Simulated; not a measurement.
**Ligand exchange: C2H6AlBr + AuOH → C2H7AlO + AuBr**

Species: C2H6AlBr `C[CH2][AlH][Br]`, singlet; AuOH `[OH][Au]`, singlet; C2H7AlO `C[CH2][AlH][OH]`, singlet; AuBr (bromogold), singlet. The partners trade Br for OH: Al–Br and Au–OH bonds give way to Al–OH and Au–Br.

Shapes, held fixed at every level: PBE0-D4/def2-TZVP. Flexible molecules stand in one conformer, not always the lowest. Programs: an electronic-structure code. The zero-point and thermal change to 298 K, harmonic and unscaled (PBE0-D4/def2-TZVP), is +2.0 kJ/mol.

| level | kind | ΔH(298 K) (kJ/mol) | less CCSD(T)/def2-TZVPP | core time (sum over the molecules) |
| --- | --- | --- | --- | --- |
| PBE-D4/def2-TZVPP | GGA | -115.1 | +16.3 | 13 s |
| r2SCAN0-D4/def2-TZVPP | global hybrid | -137.1 | -5.7 | 23 s |
| wB97M-V/def2-TZVPP | range-separated hybrid | -138.2 | -6.8 | 52 s |
| wB97X-V/def2-TZVPP | range-separated hybrid | -134.8 | -3.4 | 36 s |
| B2PLYP/def2-TZVPP | double hybrid | -132.5 | -1.1 | 27 s |
| CCSD/def2-SVP | coupled cluster or CI | -131.8 | -0.4 | – |
| CCSD/def2-TZVPP | coupled cluster or CI | -138.4 | -7.0 | – |
| CCSD(T)/def2-TZVPP | coupled cluster or CI | -131.4 | 0.0 | 5.1 min |

The highest level, CCSD(T)/def2-TZVPP, gives ΔH(298 K) = -131.4 kJ/mol; the levels span -138.4 to -115.1. The column of differences is taken from that level and isn't an error. No measured value is set beside it here. For atoms past krypton def2 sets carry core potentials with scalar relativity. Relativity is left out for Br. Outer-core shells of Au, Br are correlated, in sets that cover them unevenly. Core time is wall time times threads, on shared x86 and Arm servers, and rough.

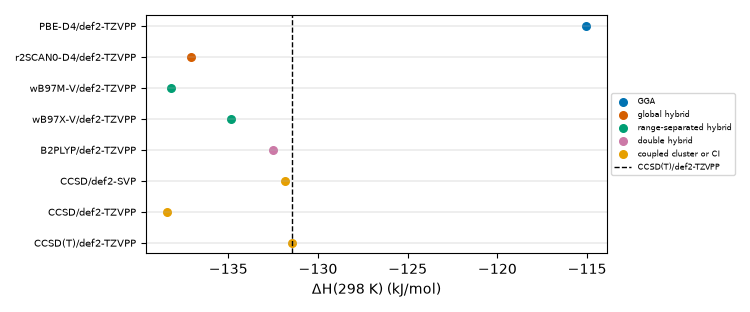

The values of the table, level by level.

Time and hardware: 32 timed runs behind this (inputs of 2 to 11 atoms) took 0.65 s to 1.8 min of wall time each (median 3.1 s), on 2 to 4 threads (processor not recorded). Among them: PBE-D4/def2-TZVPP single point (4 runs), 0.65 to 2 s each; r2SCAN0-D4/def2-TZVPP single point (4 runs), 1.2 to 3.3 s each; wB97M-V/def2-TZVPP single point (4 runs), 2.9 to 7.5 s each; PBE0-D4/def2-TZVP vibrational analysis (4 runs), 13 s to 1.8 min each. This isn't a like-for-like benchmark. The program was a development build.
